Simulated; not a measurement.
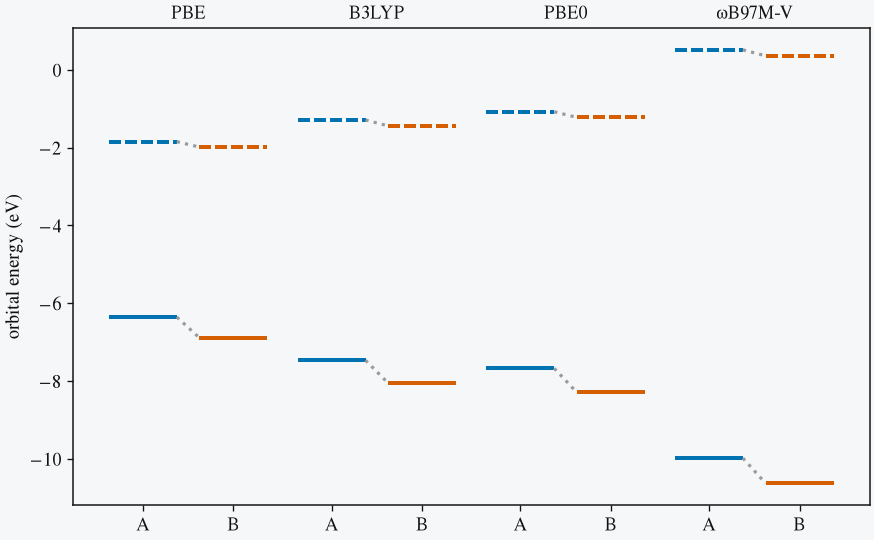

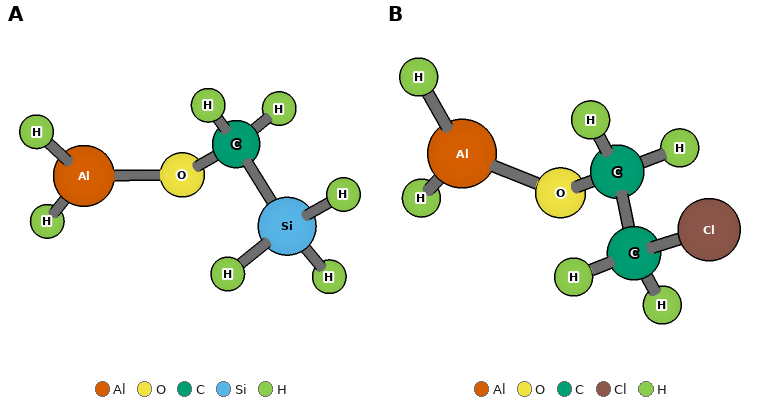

One change: A, CH₇AlOSi (SMILES [AlH2][O]C[SiH3]), becomes B, C₂H₆AlClO (SMILES [AlH2][O]CCCl). SiH₃ on C is replaced by CH₂Cl (bound through C). HOMO (solid) and LUMO (dashed) computed in def2-TZVPP at PBE0-D4/def2-TZVP geometries, both minima by their frequencies, gas phase. Empty levels above zero depend strongly on the basis.

**What does the change do to HOMO and LUMO?**

PBE: the HOMO falls by 0.53 eV, the LUMO falls by 0.14 eV, and the separation goes from 4.51 to 4.91 eV. B3LYP: the HOMO falls by 0.59 eV, the LUMO falls by 0.15 eV, and the separation goes from 6.18 to 6.61 eV. PBE0: the HOMO falls by 0.62 eV, the LUMO falls by 0.15 eV, and the separation goes from 6.60 to 7.07 eV. ωB97M-V: the HOMO falls by 0.65 eV, the LUMO falls by 0.15 eV, and the separation goes from 10.50 to 10.99 eV.

**Do the functionals agree on the effect?**

They agree on the direction for both levels; the HOMO shift lies between −0.65 and −0.53 eV and the LUMO shift between −0.15 and −0.14 eV, while the separations themselves differ by up to 6.1 eV between functionals.

Caveats: one conformer of each flexible molecule.
